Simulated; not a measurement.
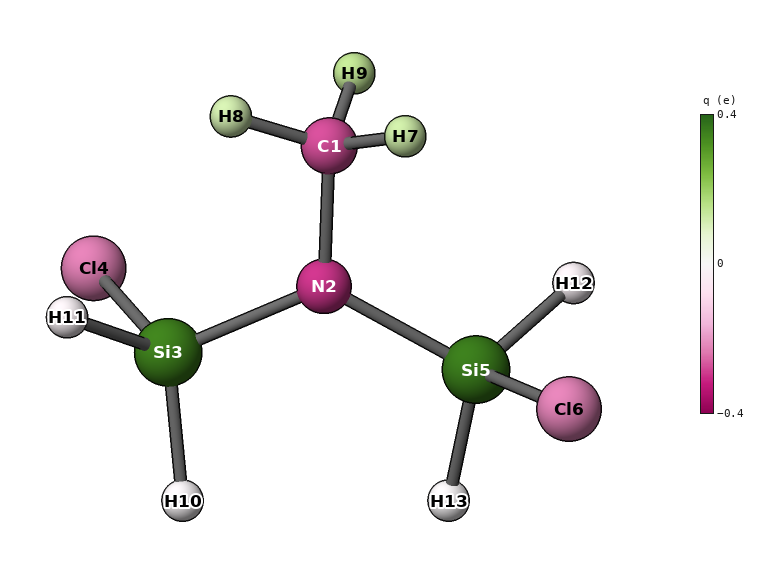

Atoms are coloured by their Mulliken charges. The geometry was computed by an optimisation with PBE0-D4/def2-TZVP. No frequency run is at hand to confirm it as a minimum. Properties computed with RKS ωB97M-V/def2-TZVPP.

> Which atom carries the highest charge (most positive or least negative)?

Si3, Si5 (0.35 e).

> And the lowest?

N2 (−0.30 e).

Give the Mulliken charges atom by atom.

```tsv
atom	value (e)
C1	−0.27
N2	−0.30
Si3	0.35
Cl4	−0.23
Si5	0.35
Cl6	−0.22
H7	0.12
H8	0.11
H9	0.14
H10	−0.01
H11	−0.02
H12	−0.02
H13	−0.01
```

Mulliken values depend strongly on the basis set and can even reverse the polarity of a bond.

Time and hardware: the wB97M-V/def2-TZVPP single point behind this took 3.9 s on one NVIDIA H100 GPU, with 2 threads of AMD EPYC 7R13. Shared host and GPU; development build.
